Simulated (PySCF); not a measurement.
**CH5B2FOS: NMR shifts at several levels of theory**

Aim: compute the NMR shifts of CH5B2FOS (`BOBSCF`) at several levels, and see how far they spread and what each costs.

Programs: PySCF 2.14.0, with density-fitted response routines of our own. Each step states its level of theory. These are calculated values for one molecule in the gas phase, unless marked as measured. Atoms count from 0, in the outputs and in this text.

**1. Starting geometry**

11 atoms, charge 0, multiplicity 1; geometry from: GFN2-xTB. The atoms were then displaced at random by about 0.01 Å, so the start is not that level's minimum.

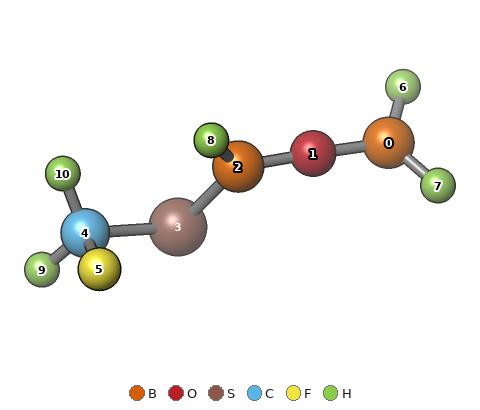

As it starts; boron orange, oxygen red, sulfur brown, carbon blue, fluorine yellow, hydrogen green, atoms numbered; sticks join atoms by distance.

**2. Geometry optimisation at PBE0-D3(BJ)/def2-SVP**

What the job is given:

```
{"job": {"xc": "PBE0", "basis": "def2-SVP", "d3": "d3bj", "grid": 1, "shake": 0.01, "kind": "geom"}, "charge": 0, "multiplicity": 1}
B      2.881820     0.019280     0.585920
O      1.574040     0.225200     0.443120
B      0.281040     0.360250     0.289650
S     -0.687350    -1.086960    -0.142740
C     -2.390750    -0.357740    -0.054400
F     -2.670490     0.104600     1.207310
H      3.569200     0.157290    -0.359980
H      3.309930    -0.208860     1.640970
H     -0.243370     1.401100     0.451040
H     -3.111510    -1.135550    -0.279050
H     -2.474460     0.495550    -0.717660
```

Launch:

```sh
$ OMP_NUM_THREADS=1 python probes_run.py task.json out
```

One launch serves the whole session: the jobs run in the order shown.

What it wrote:

```text
step   0  E = -663.39464908  max force = 0.023794
step   1  E = -663.39891257  max force = 0.005870
step   2  E = -663.39938568  max force = 0.002513
step   3  E = -663.39947917  max force = 0.002029
step   4  E = -663.39961548  max force = 0.001051
step   5  E = -663.39965407  max force = 0.000477
step   6  E = -663.39969126  max force = 0.000580
step   7  E = -663.39969987  max force = 0.000648
step   8  E = -663.39970391  max force = 0.000197
optimisation converged
```

It took 44 s on 1 thread of Arm Neoverse V1, shared host; peak memory 0.44 GiB.

Relaxation path:

```csv
step,energy from step 0 (eV),largest force component (eV/Å)
0,0.0000,1.2235
1,-0.1160,0.3018
2,-0.1289,0.1292
3,-0.1314,0.1043
4,-0.1351,0.0540
5,-0.1362,0.0245
6,-0.1372,0.0298
7,-0.1374,0.0333
8,-0.1375,0.0101
```

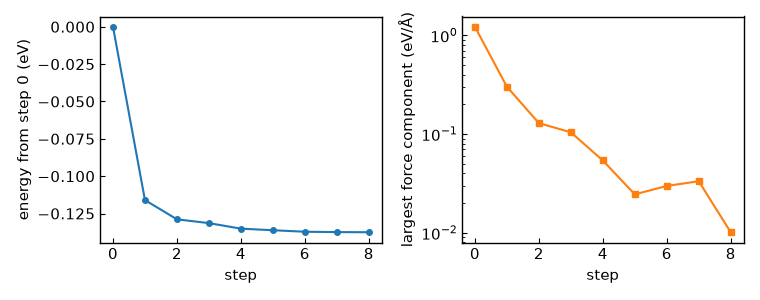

Energy and force, step by step.

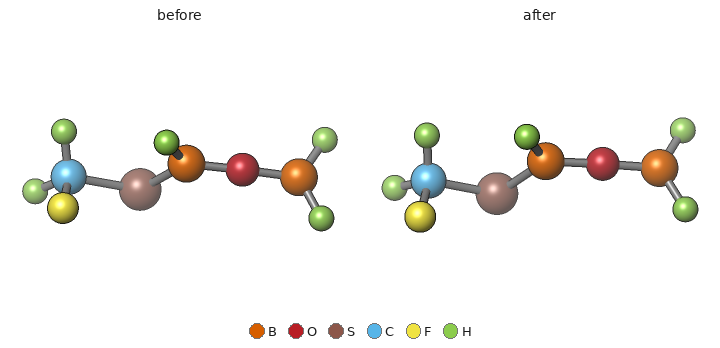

The geometry before (left) and after (right).

Distances of close pairs at the start and the end, largest changes first:

```csv
bond,before (Å),after (Å),change (Å)
B0–H7,1.161,1.210,+0.049
S3–C4,1.855,1.815,-0.041
B0–H6,1.177,1.210,+0.033
B2–H8,1.177,1.208,+0.031
O1–B2,1.309,1.335,+0.026
C4–H9,1.084,1.101,+0.017
C4–H10,1.084,1.101,+0.017
C4–F5,1.373,1.358,-0.015
```

The next job starts from the end point, and lists it.

```csv
at the end point,value
point group (found at 0.08 Å tolerance),C1
"rotational constants (GHz, main isotopes)","8.556, 1.236, 1.144"
dipole moment (D),1.51
```

**3. Shielding tensors: PBE0/pcSseg-2**

What the job is given:

```
{"job": {"kind": "nmr", "xc": "PBE0", "basis": "pcSseg-2", "pop": false}, "charge": 0, "multiplicity": 1}
B      2.916890     0.020510     0.384196
O      1.595283     0.202902     0.321952
B      0.269074     0.353061     0.276593
S     -0.774672    -1.102293     0.028331
C     -2.412518    -0.329876     0.143782
F     -2.746028    -0.024521     1.423824
H      3.557069     0.073683    -0.641319
H      3.423146    -0.189727     1.462824
H     -0.229608     1.447578     0.383506
H     -3.128296    -1.063579    -0.258703
H     -2.432209     0.586868    -0.464845
```

With the program's defaults for keys left out, this is: GIAO PBE0/pcSseg-2 NMR shielding, non-relativistic, gas phase.

What it wrote:

```text
coarse grid: 10160 points
cycle   1  E = -663.7448540172  dE =  6.031e-01  |g| = 7.364e-01  |ddm| = 2.293e+00
cycle   2  E = -663.5634229772  dE =  1.814e-01  |g| = 1.248e+00  |ddm| = 8.894e-01
cycle   3  E = -663.8350720804  dE = -2.716e-01  |g| = 9.961e-02  |ddm| = 5.765e-01
cycle   4  E = -663.8365444308  dE = -1.472e-03  |g| = 6.173e-02  |ddm| = 9.004e-02
cycle   5  E = -663.8371761163  dE = -6.317e-04  |g| = 8.930e-03  |ddm| = 3.391e-02
cycle   6  E = -663.8371883260  dE = -1.221e-05  |g| = 3.904e-03  |ddm| = 8.470e-03
cycle   7  E = -663.8371911197  dE = -2.794e-06  |g| = 6.226e-04  |ddm| = 3.181e-03
final grid: 95048 points
cycle   8  E = -663.8460442010  dE = -1.101e-04  |g| = 7.967e-03  |ddm| = 8.646e-02
cycle   9  E = -663.8460354339  dE =  8.767e-06  |g| = 1.060e-02  |ddm| = 1.127e-02
cycle  10  E = -663.8460566841  dE = -2.125e-05  |g| = 1.247e-03  |ddm| = 6.419e-03
cycle  11  E = -663.8460569756  dE = -2.915e-07  |g| = 4.473e-04  |ddm| = 1.380e-03
cycle  12  E = -663.8460570139  dE = -3.830e-08  |g| = 1.246e-04  |ddm| = 3.914e-04
cycle  13  E = -663.8460570173  dE = -3.387e-09  |g| = 2.868e-05  |ddm| = 1.253e-04
cycle  14  E = -663.8460570174  dE = -1.642e-10  |g| = 7.815e-06  |ddm| = 2.397e-05
converged SCF energy = -663.8460570174

GIAO shielding tensors (ppm)
atom      isotropic    diamagn.    paramagn.     s11        s22        s33       span
  0 B       53.844     194.686    -140.842      3.528     54.466    103.537    100.008
  1 O       22.024     406.819    -384.795   -121.505     57.117    130.460    251.965
  2 B       54.529     199.574    -145.045      8.337     62.719     92.531     84.195
  3 S      423.491    1058.249    -634.759    285.682    452.411    532.378    246.696
  4 C       95.059     237.032    -141.973     47.574     85.997    151.607    104.033
  5 F      378.609     464.641     -86.032    326.425    342.411    466.991    140.566
  6 H       25.778      29.304      -3.526     25.133     25.587     26.616      1.483
  7 H       25.774      28.645      -2.871     25.104     25.571     26.646      1.542
  8 H       25.040      29.972      -4.932     22.624     23.399     29.098      6.474
  9 H       25.819      27.378      -1.559     20.551     26.638     30.268      9.717
 10 H       25.496      28.957      -3.462     19.991     26.751     29.745      9.754
```

Wall time 75 s (1 thread of Arm Neoverse V1, shared host); peak memory 1.1 GiB.

Shifts follow as δ = σ(reference) − σ, with reference shieldings (ppm) from runs at the same level and on the same kind of geometry: ¹H TMS 31.25, ¹³C TMS 184.1, ¹⁹F CFCl3 175.8, ¹⁷O H2O 328.2, ¹¹B BF3·OEt2 99.1, ³³S CS2 503. The references are single molecules in the gas phase, so shifts against H2O, NH3, PH3, H3PO4 or CFCl3 are not on the usual liquid scales and can be off by tens of ppm. Atoms listed in one row are averaged.

```csv
atoms,environment,σ (ppm),δ (ppm)
C4,sp3 CH2 bonded to F and S,95.1,89.1
H8,"hydrogen on a boron bonded to O, S",25.04,6.20
"H9, H10",hydrogen on an sp3 CH2 bonded to F and S,25.66,5.59
"H6, H7",hydrogen on a boron bonded to O,25.78,5.47
B0,"boron bonded to O, 2 H",53.8,45.2
B2,"boron bonded to O, S, H",54.5,44.5
O1,oxygen bonded to 2 B,22.0,306.1
S3,"sulfur bonded to C, B",423,79
F5,fluorine on an sp3 carbon,378.6,-202.8
```

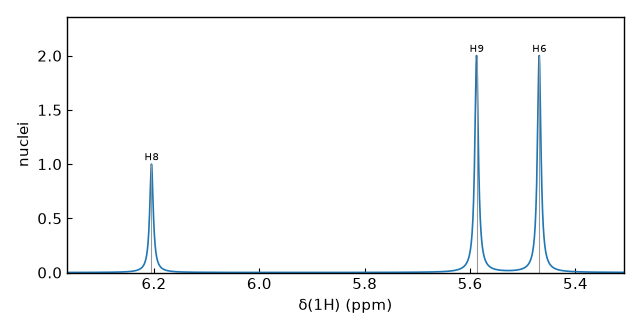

¹H lines at the computed shifts, without couplings. Lines are broadened to a width of 0.01 ppm (Lorentzian).

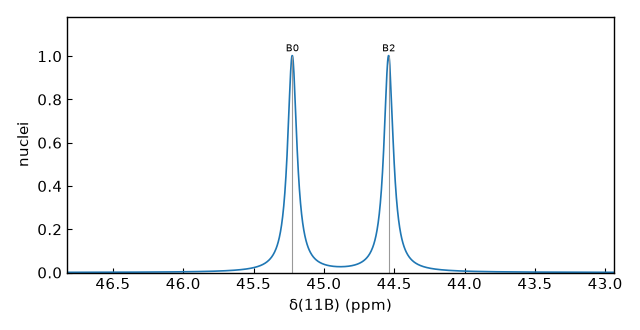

¹¹B lines at the computed shifts, without couplings. Lines are broadened to a width of 0.08 ppm (Lorentzian).

**4. NMR shieldings: mPW1PW91/pcSseg-2**

The job, as its differences from that of step 3:

```diff
@@ -1,2 +1,2 @@
-{"job": {"kind": "nmr", "xc": "PBE0", "basis": "pcSseg-2", "pop": false}, "charge": 0, "multiplicity": 1}
+{"job": {"kind": "nmr", "xc": "mPW1PW91", "basis": "pcSseg-2", "pop": false}, "charge": 0, "multiplicity": 1}
 B      2.916890     0.020510     0.384196
```

With the program's defaults for keys left out, this is: GIAO mPW1PW91/pcSseg-2 NMR shielding, non-relativistic, gas phase.

What it wrote:

```text
coarse grid: 10160 points
cycle   1  E = -664.1301640032  dE =  6.044e-01  |g| = 7.598e-01  |ddm| = 2.265e+00
cycle   2  E = -663.9385080199  dE =  1.917e-01  |g| = 1.285e+00  |ddm| = 9.071e-01
cycle   3  E = -664.2253135344  dE = -2.868e-01  |g| = 1.034e-01  |ddm| = 5.913e-01
cycle   4  E = -664.2269251927  dE = -1.612e-03  |g| = 6.325e-02  |ddm| = 9.340e-02
cycle   5  E = -664.2275873500  dE = -6.622e-04  |g| = 9.260e-03  |ddm| = 3.485e-02
cycle   6  E = -664.2276006580  dE = -1.331e-05  |g| = 4.000e-03  |ddm| = 8.736e-03
cycle   7  E = -664.2276035608  dE = -2.903e-06  |g| = 6.476e-04  |ddm| = 3.237e-03
final grid: 95048 points
cycle   8  E = -664.2352073503  dE = -1.029e-04  |g| = 5.799e-03  |ddm| = 8.238e-02
cycle   9  E = -664.2352040983  dE =  3.252e-06  |g| = 7.230e-03  |ddm| = 8.388e-03
cycle  10  E = -664.2352138997  dE = -9.801e-06  |g| = 9.147e-04  |ddm| = 4.543e-03
cycle  11  E = -664.2352140451  dE = -1.454e-07  |g| = 3.736e-04  |ddm| = 1.133e-03
cycle  12  E = -664.2352140714  dE = -2.625e-08  |g| = 1.186e-04  |ddm| = 2.986e-04
cycle  13  E = -664.2352140743  dE = -2.921e-09  |g| = 2.463e-05  |ddm| = 1.053e-04
cycle  14  E = -664.2352140744  dE = -1.158e-10  |g| = 6.806e-06  |ddm| = 2.008e-05
converged SCF energy = -664.2352140744

GIAO shielding tensors (ppm)
atom      isotropic    diamagn.    paramagn.     s11        s22        s33       span
  0 B       54.213     194.794    -140.581      4.570     54.705    103.364     98.794
  1 O       24.278     407.031    -382.753   -117.600     59.000    131.433    249.033
  2 B       54.532     199.617    -145.084      8.360     62.824     92.413     84.052
  3 S      420.860    1058.523    -637.663    282.478    451.550    528.554    246.076
  4 C       94.384     237.325    -142.942     46.799     85.497    150.855    104.055
  5 F      379.070     464.847     -85.777    327.583    343.289    466.337    138.753
  6 H       25.867      29.345      -3.478     25.216     25.659     26.726      1.510
  7 H       25.862      28.684      -2.822     25.188     25.645     26.754      1.567
  8 H       25.120      30.006      -4.886     22.725     23.472     29.164      6.439
  9 H       25.886      27.366      -1.480     20.632     26.705     30.320      9.688
 10 H       25.557      28.988      -3.431     20.073     26.807     29.792      9.719
```

Run time: 68 s. Hardware: 1 thread of Arm Neoverse V1, shared host; peak memory 1.1 GiB.

This run: δ C4 89.1, B0 44.9, B2 44.6, O1 302.8, H8 6.17, H9 5.57 ppm (means over like atoms).

**5. NMR shieldings: WP04/pcSseg-2**

The job, as its differences from that of step 4:

```diff
@@ -1,2 +1,2 @@
-{"job": {"kind": "nmr", "xc": "mPW1PW91", "basis": "pcSseg-2", "pop": false}, "charge": 0, "multiplicity": 1}
+{"job": {"kind": "nmr", "xc": "WP04", "basis": "pcSseg-2", "pop": false}, "charge": 0, "multiplicity": 1}
 B      2.916890     0.020510     0.384196
```

Level: GIAO WP04/pcSseg-2 NMR shielding, non-relativistic, gas phase.

What it wrote:

```text
coarse grid: 10160 points
cycle   1  E = -673.5845100033  dE =  5.721e-01  |g| = 1.188e+00  |ddm| = 2.289e+00
cycle   2  E = -672.8666632388  dE =  7.178e-01  |g| = 2.259e+00  |ddm| = 1.463e+00
cycle   3  E = -673.7843022973  dE = -9.176e-01  |g| = 2.868e-01  |ddm| = 1.101e+00
cycle   4  E = -673.7983089249  dE = -1.401e-02  |g| = 1.345e-01  |ddm| = 2.309e-01
cycle   5  E = -673.8011486224  dE = -2.840e-03  |g| = 3.334e-02  |ddm| = 9.270e-02
cycle   6  E = -673.8013360446  dE = -1.874e-04  |g| = 8.775e-03  |ddm| = 2.705e-02
cycle   7  E = -673.8013507832  dE = -1.474e-05  |g| = 2.309e-03  |ddm| = 8.062e-03
cycle   8  E = -673.8013521881  dE = -1.405e-06  |g| = 6.802e-04  |ddm| = 3.129e-03
final grid: 95048 points
cycle   9  E = -673.8130840643  dE = -1.851e-04  |g| = 6.705e-03  |ddm| = 1.030e-01
cycle  10  E = -673.8130759651  dE =  8.099e-06  |g| = 9.355e-03  |ddm| = 1.139e-02
cycle  11  E = -673.8130935499  dE = -1.758e-05  |g| = 1.051e-03  |ddm| = 6.148e-03
cycle  12  E = -673.8130937438  dE = -1.940e-07  |g| = 3.953e-04  |ddm| = 1.639e-03
cycle  13  E = -673.8130937706  dE = -2.675e-08  |g| = 1.663e-04  |ddm| = 4.510e-04
cycle  14  E = -673.8130937772  dE = -6.599e-09  |g| = 2.831e-05  |ddm| = 1.684e-04
cycle  15  E = -673.8130937773  dE = -1.429e-10  |g| = 9.661e-06  |ddm| = 2.511e-05
converged SCF energy = -673.8130937773

GIAO shielding tensors (ppm)
atom      isotropic    diamagn.    paramagn.     s11        s22        s33       span
  0 B       51.301     193.022    -141.720      5.510     51.899     96.495     90.985
  1 O       48.258     396.128    -347.869    -73.670     77.913    140.532    214.202
  2 B       48.421     197.718    -149.297      0.809     58.375     86.079     85.270
  3 S      382.370    1062.113    -679.743    237.503    439.210    470.398    232.894
  4 C       78.639     237.643    -159.004     27.260     72.487    136.169    108.910
  5 F      373.221     468.087     -94.866    323.483    346.912    449.269    125.786
  6 H       26.845      29.699      -2.854     26.136     26.498     27.900      1.764
  7 H       26.838      29.141      -2.304     26.110     26.488     27.916      1.806
  8 H       26.018      31.277      -5.259     23.828     24.387     29.841      6.013
  9 H       26.344      27.358      -1.014     21.313     27.199     30.521      9.208
 10 H       25.982      29.592      -3.609     20.731     27.217     29.999      9.268
```

Run time: 59 s. Hardware: 1 thread of Arm Neoverse V1, shared host; peak memory 1.1 GiB.

This run: δ C4 93.5, B2 45.8, B0 42.9, O1 265.8, H8 5.59, H9 5.45 ppm (means over like atoms).

**6. Shielding tensors: B97-2/pcSseg-2**

The job, as its differences from that of step 5:

```diff
@@ -1,2 +1,2 @@
-{"job": {"kind": "nmr", "xc": "WP04", "basis": "pcSseg-2", "pop": false}, "charge": 0, "multiplicity": 1}
+{"job": {"kind": "nmr", "xc": "B97-2", "basis": "pcSseg-2", "pop": false}, "charge": 0, "multiplicity": 1}
 B      2.916890     0.020510     0.384196
```

With the program's defaults for keys left out, this is: GIAO B97-2/pcSseg-2 NMR shielding, non-relativistic, gas phase.

What it wrote:

```text
coarse grid: 10160 points
cycle   1  E = -664.1109189346  dE =  5.899e-01  |g| = 7.842e-01  |ddm| = 2.260e+00
cycle   2  E = -663.8830215753  dE =  2.279e-01  |g| = 1.366e+00  |ddm| = 9.618e-01
cycle   3  E = -664.2116058556  dE = -3.286e-01  |g| = 1.159e-01  |ddm| = 6.414e-01
cycle   4  E = -664.2137742563  dE = -2.168e-03  |g| = 6.712e-02  |ddm| = 1.053e-01
cycle   5  E = -664.2145281494  dE = -7.539e-04  |g| = 1.101e-02  |ddm| = 3.881e-02
cycle   6  E = -664.2145477698  dE = -1.962e-05  |g| = 4.266e-03  |ddm| = 1.002e-02
cycle   7  E = -664.2145510990  dE = -3.329e-06  |g| = 8.045e-04  |ddm| = 3.504e-03
final grid: 95048 points
cycle   8  E = -664.2228497883  dE = -1.324e-04  |g| = 6.093e-03  |ddm| = 8.122e-02
cycle   9  E = -664.2228463476  dE =  3.441e-06  |g| = 7.653e-03  |ddm| = 8.495e-03
cycle  10  E = -664.2228552067  dE = -8.859e-06  |g| = 1.086e-03  |ddm| = 4.469e-03
cycle  11  E = -664.2228554012  dE = -1.946e-07  |g| = 2.773e-04  |ddm| = 1.215e-03
cycle  12  E = -664.2228554155  dE = -1.428e-08  |g| = 1.407e-04  |ddm| = 2.624e-04
cycle  13  E = -664.2228554190  dE = -3.538e-09  |g| = 2.873e-05  |ddm| = 9.145e-05
cycle  14  E = -664.2228554192  dE = -1.352e-10  |g| = 7.414e-06  |ddm| = 1.864e-05
converged SCF energy = -664.2228554192

GIAO shielding tensors (ppm)
atom      isotropic    diamagn.    paramagn.     s11        s22        s33       span
  0 B       57.228     194.996    -137.768     10.491     57.592    103.602     93.112
  1 O       34.411     407.730    -373.319   -101.437     67.347    137.324    238.760
  2 B       57.112     199.758    -142.645     13.024     65.481     92.831     79.807
  3 S      430.855    1058.944    -628.088    295.313    465.256    531.997    236.684
  4 C       94.722     237.184    -142.462     47.394     86.264    150.508    103.114
  5 F      377.319     465.129     -87.810    325.915    342.865    463.177    137.263
  6 H       26.016      29.418      -3.402     25.326     25.807     26.913      1.587
  7 H       26.011      28.714      -2.703     25.298     25.803     26.932      1.635
  8 H       25.264      30.185      -4.921     22.935     23.602     29.255      6.320
  9 H       25.939      27.246      -1.307     20.682     26.778     30.359      9.677
 10 H       25.611      29.071      -3.460     20.122     26.880     29.832      9.710
```

Wall time 58 s (1 thread of Arm Neoverse V1, shared host); peak memory 1.1 GiB.

Key values: δ C4 88.7, B2 43.0, B0 42.9, O1 291.8, H8 6.10, H9 5.58 ppm (means over like atoms).

**7. NMR shieldings: BHandHLYP/pcSseg-2**

The job, as its differences from that of step 6:

```diff
@@ -1,2 +1,2 @@
-{"job": {"kind": "nmr", "xc": "B97-2", "basis": "pcSseg-2", "pop": false}, "charge": 0, "multiplicity": 1}
+{"job": {"kind": "nmr", "xc": "BHandHLYP", "basis": "pcSseg-2", "pop": false}, "charge": 0, "multiplicity": 1}
 B      2.916890     0.020510     0.384196
```

With the program's defaults for keys left out, this is: GIAO BHandHLYP/pcSseg-2 NMR shielding, non-relativistic, gas phase.

What it wrote:

```text
coarse grid: 10160 points
cycle   1  E = -664.0490223862  dE =  6.937e-01  |g| = 7.543e-01  |ddm| = 2.225e+00
cycle   2  E = -664.0110041692  dE =  3.802e-02  |g| = 9.267e-01  |ddm| = 7.538e-01
cycle   3  E = -664.1538849120  dE = -1.429e-01  |g| = 6.242e-02  |ddm| = 4.095e-01
cycle   4  E = -664.1545293505  dE = -6.444e-04  |g| = 4.040e-02  |ddm| = 8.370e-02
cycle   5  E = -664.1548592671  dE = -3.299e-04  |g| = 6.259e-03  |ddm| = 2.769e-02
cycle   6  E = -664.1548663236  dE = -7.057e-06  |g| = 2.565e-03  |ddm| = 5.866e-03
final grid: 95048 points
cycle   7  E = -664.1602405003  dE = -4.294e-05  |g| = 2.049e-03  |ddm| = 4.447e-02
cycle   8  E = -664.1602408909  dE = -3.906e-07  |g| = 1.449e-03  |ddm| = 3.171e-03
cycle   9  E = -664.1602413152  dE = -4.243e-07  |g| = 2.912e-04  |ddm| = 1.278e-03
cycle  10  E = -664.1602413331  dE = -1.790e-08  |g| = 1.009e-04  |ddm| = 3.088e-04
cycle  11  E = -664.1602413349  dE = -1.833e-09  |g| = 2.992e-05  |ddm| = 7.945e-05
cycle  12  E = -664.1602413351  dE = -2.090e-10  |g| = 1.025e-05  |ddm| = 2.599e-05
converged SCF energy = -664.1602413351

GIAO shielding tensors (ppm)
atom      isotropic    diamagn.    paramagn.     s11        s22        s33       span
  0 B       58.120     192.200    -134.080      9.323     59.625    105.412     96.089
  1 O       45.001     410.239    -365.239    -94.197     80.080    149.119    243.316
  2 B       57.036     196.481    -139.445     11.290     65.669     94.150     82.860
  3 S      425.187    1057.853    -632.666    273.796    472.673    529.091    255.295
  4 C       98.392     234.768    -136.376     53.708     88.899    152.568     98.860
  5 F      390.337     465.655     -75.318    339.521    358.760    472.729    133.209
  6 H       26.236      29.309      -3.074     25.396     26.028     27.283      1.888
  7 H       26.228      28.663      -2.436     25.365     26.023     27.295      1.929
  8 H       25.494      29.926      -4.432     23.288     23.722     29.471      6.183
  9 H       26.211      27.660      -1.449     20.946     26.908     30.780      9.834
 10 H       25.879      29.033      -3.154     20.424     27.026     30.187      9.763
```

It took 51 s on 1 thread of Arm Neoverse V1, shared host; peak memory 1.1 GiB.

In short: δ C4 85.9, B2 46.5, B0 45.4, O1 281.6, H8 5.96, H9 5.40 ppm (means over like atoms).

**8. NMR shieldings: CAM-B3LYP/pcSseg-2**

The job, as its differences from that of step 7:

```diff
@@ -1,2 +1,2 @@
-{"job": {"kind": "nmr", "xc": "BHandHLYP", "basis": "pcSseg-2", "pop": false}, "charge": 0, "multiplicity": 1}
+{"job": {"kind": "nmr", "xc": "CAM-B3LYP", "basis": "pcSseg-2", "pop": false}, "charge": 0, "multiplicity": 1}
 B      2.916890     0.020510     0.384196
```

Level: GIAO CAM-B3LYP/pcSseg-2 NMR shielding, non-relativistic, gas phase.

What it wrote:

```text
coarse grid: 10160 points
cycle   1  E = -664.0692505725  dE =  6.919e-01  |g| = 8.213e-01  |ddm| = 2.234e+00
cycle   2  E = -663.9754783153  dE =  9.377e-02  |g| = 1.150e+00  |ddm| = 8.532e-01
cycle   3  E = -664.1897323107  dE = -2.143e-01  |g| = 6.975e-02  |ddm| = 4.774e-01
cycle   4  E = -664.1904900819  dE = -7.578e-04  |g| = 4.800e-02  |ddm| = 8.625e-02
cycle   5  E = -664.1909312712  dE = -4.412e-04  |g| = 8.511e-03  |ddm| = 3.096e-02
cycle   6  E = -664.1909432044  dE = -1.193e-05  |g| = 4.323e-03  |ddm| = 8.019e-03
cycle   7  E = -664.1909464240  dE = -3.220e-06  |g| = 5.336e-04  |ddm| = 3.237e-03
final grid: 95048 points
cycle   8  E = -664.1981992672  dE = -7.419e-05  |g| = 3.735e-03  |ddm| = 4.634e-02
cycle   9  E = -664.1981986525  dE =  6.147e-07  |g| = 4.330e-03  |ddm| = 4.222e-03
cycle  10  E = -664.1982013728  dE = -2.720e-06  |g| = 3.789e-04  |ddm| = 1.679e-03
cycle  11  E = -664.1982013913  dE = -1.844e-08  |g| = 1.429e-04  |ddm| = 3.646e-04
cycle  12  E = -664.1982013955  dE = -4.241e-09  |g| = 4.822e-05  |ddm| = 1.093e-04
cycle  13  E = -664.1982013960  dE = -4.634e-10  |g| = 1.181e-05  |ddm| = 3.899e-05
converged SCF energy = -664.1982013960

GIAO shielding tensors (ppm)
atom      isotropic    diamagn.    paramagn.     s11        s22        s33       span
  0 B       51.160     192.033    -140.873     -2.054     52.208    103.327    105.381
  1 O       25.058     404.121    -379.063   -121.629     60.615    136.186    257.814
  2 B       51.090     196.694    -145.604      2.215     59.435     91.621     89.406
  3 S      400.929    1057.951    -657.021    248.973    443.500    510.315    261.342
  4 C       92.700     234.836    -142.136     45.159     82.578    150.363    105.203
  5 F      383.109     465.450     -82.342    331.151    347.876    470.298    139.146
  6 H       25.930      29.253      -3.323     25.234     25.719     26.836      1.602
  7 H       25.922      28.727      -2.805     25.204     25.695     26.868      1.664
  8 H       25.205      30.062      -4.857     22.846     23.564     29.206      6.360
  9 H       25.939      27.894      -1.955     20.708     26.789     30.320      9.613
 10 H       25.626      29.101      -3.476     20.179     26.919     29.780      9.601
```

Run time: 84 s. Hardware: 1 thread of Arm Neoverse V1, shared host; peak memory 1.4 GiB.

This run: δ C4 89.9, B2 46.8, B0 46.7, O1 304.7, H8 6.13, H9 5.55 ppm (means over like atoms).

[end of part 1 of 2]
